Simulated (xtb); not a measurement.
## Geometry relaxation, with input and output: GeHCl2F (part 1 of 3)

GeHCl2F, SMILES [F][GeH]([Cl])[Cl], computed with GFN2-xTB (xtb 6.7.1).

The geometry: force field.

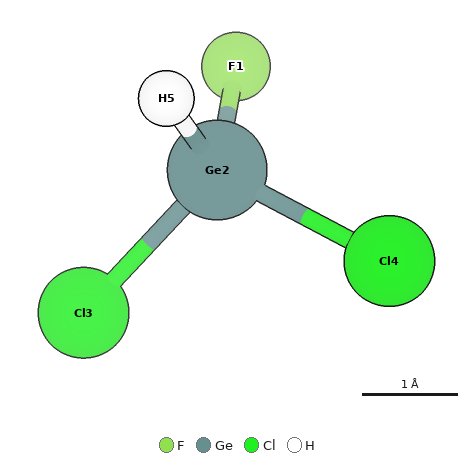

Fig. 1: The input geometry (ball-and-stick view, seen at a tilt; atoms are numbered from 1 in the order of the input). Sticks mark near contacts.

**The input (mol.coord)**
```
$coord
     -1.845695505922      0.733402708967      2.697584042903  f
      0.032503289344      0.190295420750      0.082014113809  ge
      2.121217574892     -3.214046192764      0.765905998311  cl
     -2.096840107885     -0.277033849870     -3.287556539011  cl
      1.883301055802      2.428487042757     -0.336371250183  h
$end
```

Hardware: 1 thread of Arm Neoverse V1, 24 GiB of memory available, shared host.

Launch command:
```bash
xtb mol.coord --json --ohess > mol.out 2> xtb.err
```

**Log**
```
* xtb version 6.7.1
   ID    Z sym.   atoms
    1    9 f      1
    2   32 ge     2
    3   17 cl     3, 4
    4    1 h      5

           -------------------------------------------------
          |                Calculation Setup                |
           -------------------------------------------------

          program call               : xtb mol.coord --json --ohess
          coordinate file            : mol.coord
          omp threads                :                     1

           -------------------------------------------------
          |                 G F N 2 - x T B                 |
           -------------------------------------------------

      * Hamiltonian:
        H0-scaling (s, p, d)           1.850000    2.230000    2.230000
        zeta-weighting                 0.500000
      * Dispersion:
        s8                             2.700000
        a1                             0.520000
        a2                             5.000000
        s9                             5.000000
      * Repulsion:
        kExp                           1.500000    1.000000
        rExp                           1.000000
      * Coulomb:
        alpha                          2.000000
        third order                    shell-resolved
        anisotropic                    true
        a3                             3.000000
        a5                             4.000000
        cn-shift                       1.200000
        cn-exp                         4.000000
        max-rad                        5.000000

          ...................................................
          :                      SETUP                      :
          :.................................................:
          :  # basis functions                  35          :
          :  # atomic orbitals                  32          :
          :  # shells                           12          :
          :  # electrons                        26          :
          :  max. iterations                   250          :
          :  Hamiltonian                  GFN2-xTB          :
          :  restarted?                      false          :
          :  GBSA solvation                  false          :
          :  PC potential                    false          :
          :  electronic temp.          300.0000000     K    :
          :  accuracy                    1.0000000          :
          :  -> integral cutoff          0.2500000E+02      :
          :  -> integral neglect         0.1000000E-07      :
          :  -> SCF convergence          0.1000000E-05 Eh   :
          :  -> wf. convergence          0.1000000E-03 e    :
          :  Broyden damping             0.4000000          :
          :  net charge                          0          :
          :  unpaired electrons                  0          :
          ...................................................

 iter      E             dE          RMSdq      gap      omega  full diag
   1    -16.0510832 -0.160511E+02  0.847E+00    5.62       0.0  T
   2    -15.9199278  0.131155E+00  0.993E+00    7.46       1.0  T
   3    -16.4138935 -0.493966E+00  0.342E+00    6.41       1.0  T
   4    -16.4172779 -0.338445E-02  0.909E-01    6.09       1.0  T
   5    -16.4172127  0.652517E-04  0.607E-01    6.10       1.0  T
   6    -16.4182763 -0.106362E-02  0.115E-01    6.18       1.0  T
   7    -16.4182805 -0.418673E-05  0.778E-02    6.18       1.0  T
   8    -16.4182975 -0.169920E-04  0.123E-02    6.17       3.6  T
   9    -16.4182976 -0.874972E-07  0.672E-03    6.17       6.7  T
  10    -16.4182977 -0.136592E-06  0.423E-03    6.17      10.6  T
  11    -16.4182977 -0.288739E-07  0.150E-03    6.17      29.8  T
  12    -16.4182977 -0.371833E-08  0.965E-04    6.17      46.4  T
  13    -16.4182977 -0.196173E-08  0.531E-04    6.17      84.2  T

   *** convergence criteria satisfied after 13 iterations ***

         #    Occupation            Energy/Eh            Energy/eV
      -------------------------------------------------------------
         1        2.0000           -1.0748481             -29.2481
       ...           ...                  ...                  ...
         7        2.0000           -0.5251564             -14.2902
         8        2.0000           -0.4889214             -13.3042
         9        2.0000           -0.4872418             -13.2585
        10        2.0000           -0.4660246             -12.6812
        11        2.0000           -0.4613760             -12.5547
        12        2.0000           -0.4585364             -12.4774
        13        2.0000           -0.4541880             -12.3591 (HOMO)
        14                         -0.2274412              -6.1890 (LUMO)
        15                         -0.1481714              -4.0319
        16                         -0.1295892              -3.5263
        17                         -0.1003997              -2.7320
        18                         -0.0089090              -0.2424
       ...                                ...                  ...
        32                          1.0072238              27.4080
      -------------------------------------------------------------
                  HL-Gap            0.2267468 Eh            6.1701 eV
             Fermi-level           -0.3408146 Eh           -9.2740 eV

 SCC (total)                   0 d,  0 h,  0 min,  0.005 sec
 SCC setup                      ...        0 min,  0.000 sec (  1.651%)
 Dispersion                     ...        0 min,  0.000 sec (  0.449%)
 classical contributions        ...        0 min,  0.000 sec (  0.110%)
 integral evaluation            ...        0 min,  0.001 sec ( 15.563%)
 iterations                     ...        0 min,  0.003 sec ( 59.910%)
 molecular gradient             ...        0 min,  0.001 sec ( 20.939%)
 printout                       ...        0 min,  0.000 sec (  1.129%)

         :::::::::::::::::::::::::::::::::::::::::::::::::::::
         ::                     SUMMARY                     ::
         :::::::::::::::::::::::::::::::::::::::::::::::::::::
         :: total energy             -16.405941652357 Eh    ::
         :: gradient norm              0.032434954217 Eh/a0 ::
         :: HOMO-LUMO gap              6.170094594284 eV    ::
         ::.................................................::
         :: SCC energy               -16.418296644236 Eh    ::
         :: -> isotropic ES            0.002135124019 Eh    ::
         :: -> anisotropic ES          0.000532981337 Eh    ::
         :: -> anisotropic XC         -0.000206148697 Eh    ::
         :: -> dispersion             -0.003596952324 Eh    ::
         :: repulsion energy           0.012354991879 Eh    ::
         :: add. restraining           0.000000000000 Eh    ::
         :: total charge              -0.000000000000 e     ::
         :::::::::::::::::::::::::::::::::::::::::::::::::::::

      -----------------------------------------------------------
     |                   =====================                   |
     |                        A N C O P T                        |
     |                   =====================                   |
     |               Approximate Normal Coordinate               |
     |                Rational Function Optimizer                |
      -----------------------------------------------------------

          ...................................................
          :                      SETUP                      :
          :.................................................:
          :   optimization level            normal          :
          :   max. optcycles                   200          :
          :   ANC micro-cycles                  20          :
          :   degrees of freedom                 9          :
          :.................................................:
          :   RF solver                   davidson          :
          :   write xtbopt.log                true          :
          :   linear?                        false          :
          :   energy convergence         0.5000000E-05 Eh   :
          :   grad. convergence          0.1000000E-02 Eh/α :
          :   maximum RF displ.          1.0000000          :
          :   Hlow (freq-cutoff)         0.1000000E-01      :
          :   Hmax (freq-cutoff)         5.0000000          :
          :   S6 in model hess.         20.0000000          :
          ...................................................

generating ANC from exact Hessian ...
Using Lindh-Hessian (1995)
 Shifting diagonal of input Hessian by    7.3460491154901013E-003
 Lowest  eigenvalues of input Hessian
    0.000000    0.000000    0.000000    0.000000    0.000000    0.000000
    0.010000    0.012388    0.017559    0.022120    0.031898    0.148106
    0.265642    0.369370    1.072262
 Highest eigenvalues
    0.022120    0.031898    0.148106    0.265642    0.369370    1.072262

........................................................................
.............................. CYCLE    1 ..............................
........................................................................

 iter      E             dE          RMSdq      gap      omega  full diag
   1    -16.4182977 -0.164183E+02  0.256E-04    6.17       0.0  T
   2    -16.4182977 -0.354916E-11  0.154E-04    6.17     290.2  T
   3    -16.4182977 -0.238600E-10  0.142E-04    6.17     314.5  T
     SCC iter.                  ...        0 min,  0.001 sec
     gradient                   ...        0 min,  0.001 sec
 * total energy  :   -16.4059417 Eh     change       -0.5900844E-09 Eh
   gradient norm :     0.0324345 Eh/α   predicted     0.0000000E+00 (-100.00%)
   displ. norm   :     0.4263100 α      lambda       -0.7526444E-02
   maximum displ.:     0.3539696 α      in ANC's #3, #5, #6, ...

........................................................................
.............................. CYCLE    2 ..............................
........................................................................

 iter      E             dE          RMSdq      gap      omega  full diag
   1    -16.4233513 -0.164234E+02  0.287E+00    6.25       0.0  T
   2    -16.4237791 -0.427824E-03  0.134E+00    6.32       1.0  T
   3    -16.4236623  0.116839E-03  0.429E-01    6.29       1.0  T
   4    -16.4233024  0.359874E-03  0.333E-01    6.36       1.0  T
   5    -16.4238578 -0.555378E-03  0.680E-02    6.31       1.0  T
   6    -16.4238629 -0.518473E-05  0.282E-02    6.32       1.6  T
   7    -16.4238643 -0.131063E-05  0.747E-03    6.32       6.0  T
   8    -16.4238643 -0.243129E-07  0.396E-03    6.32      11.3  T
   9    -16.4238643 -0.268133E-07  0.215E-03    6.32      20.8  T
  10    -16.4238643 -0.126213E-07  0.727E-04    6.32      61.5  T
  11    -16.4238643 -0.130825E-08  0.329E-04    6.32     136.0  T
     SCC iter.                  ...        0 min,  0.002 sec
     gradient                   ...        0 min,  0.001 sec
 * total energy  :   -16.4097945 Eh     change       -0.3852856E-02 Eh
   gradient norm :     0.0129771 Eh/α   predicted    -0.4447153E-02 (  15.42%)
   displ. norm   :     0.1361735 α      lambda       -0.8060047E-03
   maximum displ.:     0.0736684 α      in ANC's #3, #2, #6, ...

........................................................................
.............................. CYCLE    3 ..............................
........................................................................

 iter      E             dE          RMSdq      gap      omega  full diag
   1    -16.4262056 -0.164262E+02  0.671E-01    6.64       0.0  T
   2    -16.4262175 -0.119574E-04  0.426E-01    6.64       1.0  T
   3    -16.4261766  0.409458E-04  0.115E-01    6.66       1.0  T
   4    -16.4261621  0.144693E-04  0.974E-02    6.63       1.0  T
   5    -16.4262222 -0.601030E-04  0.147E-02    6.65       3.0  T
   6    -16.4262225 -0.218882E-06  0.802E-03    6.64       5.6  T
   7    -16.4262226 -0.114144E-06  0.320E-03    6.64      14.0  T
   8    -16.4262226 -0.129582E-07  0.118E-03    6.64      38.0  T
   9    -16.4262226 -0.101140E-08  0.333E-04    6.64     134.2  T
  10    -16.4262226 -0.170584E-09  0.179E-04    6.64     249.6  T
     SCC iter.                  ...        0 min,  0.002 sec
     gradient                   ...        0 min,  0.001 sec
 * total energy  :   -16.4101742 Eh     change       -0.3796452E-03 Eh
   gradient norm :     0.0077988 Eh/α   predicted    -0.4104775E-03 (   8.12%)
   displ. norm   :     0.0367134 α      lambda       -0.1623957E-03
   maximum displ.:     0.0214591 α      in ANC's #5, #2, #8, ...
```

Time and hardware: the xtb run behind this (5 atoms in its input) took 0.16 s on one thread of Arm Neoverse V1. The machine was shared, so the time is rough.
